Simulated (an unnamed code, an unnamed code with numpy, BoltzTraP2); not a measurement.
# Sr2TeO (invented, alpha-NaFeO2 type): electron mobility, acoustic against temperature, fitted and tested on a withheld row

System: Sr2TeO (invented, alpha-NaFeO2 type), 1 O, 1 Te and 2 Sr in the cell, space group R-3m. Cell as run: a = 7.377, b = 7.377, c = 7.377 Å, angles 32.1, 32.1, 32.1°, 4 atoms. From the study “What limits the mobility in Sr2TeO (invented, alpha-NaFeO2 type)”.

Method: DFT PBEsol, scalar-relativistic, plane waves, PAW (unnamed code). Settings shared by all rows: cutoff 420 eV. The relaxation-time mobilities include in-scattering, computed again from the inputs after a first pass without it. The continuum model cannot tell whether a carrier traps itself on a few atoms, as holes do in many halides and oxides. Two models stand side by side: the polaron model dresses the carrier and counts polar modes alone, while the relaxation-time model keeps the bare mass and adds acoustic and impurity scattering, so their mobilities need not agree. Hellwarth's formula also reads low where kT is well under the phonon energy, by about 3kT/2ħω. These are closed-form models on parabolic, isotropic bands, good for trends.

Models at n = N_ionised = 1e16 cm^-3; no intervalley or optical deformation scattering.

Computed values, one withheld:

```
temperature (K)  electron mobility, acoustic (cm²/Vs)
            100                                 37100
            150                                 20200
            200                                 13100
            300                                  7130
            400                                     ?
            500                                  3320
            700                                  2000
```

Fit the rows given and predict the electron mobility, acoustic at temperature = 400 K.

**Law.** Phonon-limited mobilities often follow a power of the temperature over a limited range, a straight line of ln μ against ln T. Only rows from 200 K up are used. In symbols, ln μ = c0 + c1 ln T, with electron mobility, acoustic in cm²/Vs.

**Fit.** Least squares on 4 rows: the means are 5.94195 for ln T and 8.51528 for ln μ; the sums about the means are Sxx = 0.916402 and Sxy = -1.3743. So c1 = Sxy/Sxx = -1.4997 and c0 = 8.51528 − c1 × 5.94195 = 17.426.

```
temperature (K)    ln T    ln μ  computed      fit  computed − fit
            200  5.2983  9.4804     13100  13097.0             3.0
            300  5.7038  8.8721      7130   7129.6             0.4
            500  6.2146  8.1077      3320   3314.2             5.8
            700  6.5511  7.6009      2000   2000.8            -0.8
```

The exponent is c1 = -1.5, so μ goes as T^-1.5 over this range. This recovers the T^(−3/2) law that the deformation-potential formula has built in.

**Prediction.** At temperature = 400 K, ln T = 5.9915, the fit gives ln μ = 8.4405, so the law predicts 4631.1 cm²/Vs. The computed value is 4630 cm²/Vs, 1.1 below the prediction (under 0.1 % of it). The row lies between fitted rows, so this is an interpolation.

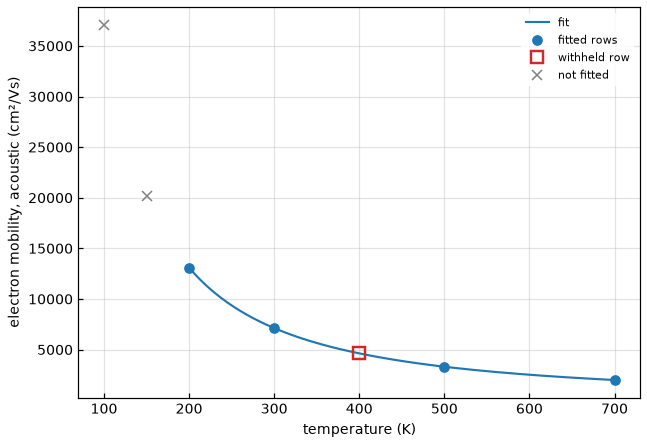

The rows, the fitted law and the withheld row.

Measured cost of this study's runs, whether or not they are used above (PBEsol, Sr2TeO, 4 atoms), all on 2 threads of Intel Xeon Platinum 8488C (Sapphire Rapids), shared host:

| program | run | k-mesh | cutoff | dense mesh | runs | wall time |
| --- | --- | --- | --- | --- | --- | --- |
| unnamed code | SCF | 6×6×6 | 420 eV | – | 1 | 3 s |
| unnamed code | cell relaxation | 6×6×6 | 420 eV | – | 1 | 12 s |
| unnamed code | cell relaxation | 9×9×9 | 420 eV | – | 2 | 22 to 26 s each |
| unnamed code | SCF, dense-mesh levels and bands, from a saved state | 9×9×9 | 420 eV | 18×18×18 | 1 | 26 s |
| unnamed code | SCF and states at listed k-points, from a saved state | 9×9×9 | 420 eV | – | 1 | 10 s |
| BoltzTraP2 | BoltzTraP2 interpolation and integration | – | – | 18×18×18 | 1 | 16 s |
| unnamed code | relaxation of atoms and states at listed k-points | 6×6×6 | 420 eV | – | 6 | 5.6 to 15 s each |
| unnamed code | DFPT phonons | 9×9×9 | 420 eV | – | 1 | 6.3 min |

[Launcher and loader lines and one remark on files are left out of these logs.]

[Logs are printed without paths, hosts, clocks, repeated set-up lines and the standing remarks that a program may print on its own settings, such as how far it seeks lower states.]

[Hosts, paths, dates, database ids (printed as entryN), source tags and the programs' standing remarks are cut or masked in the printed files.]
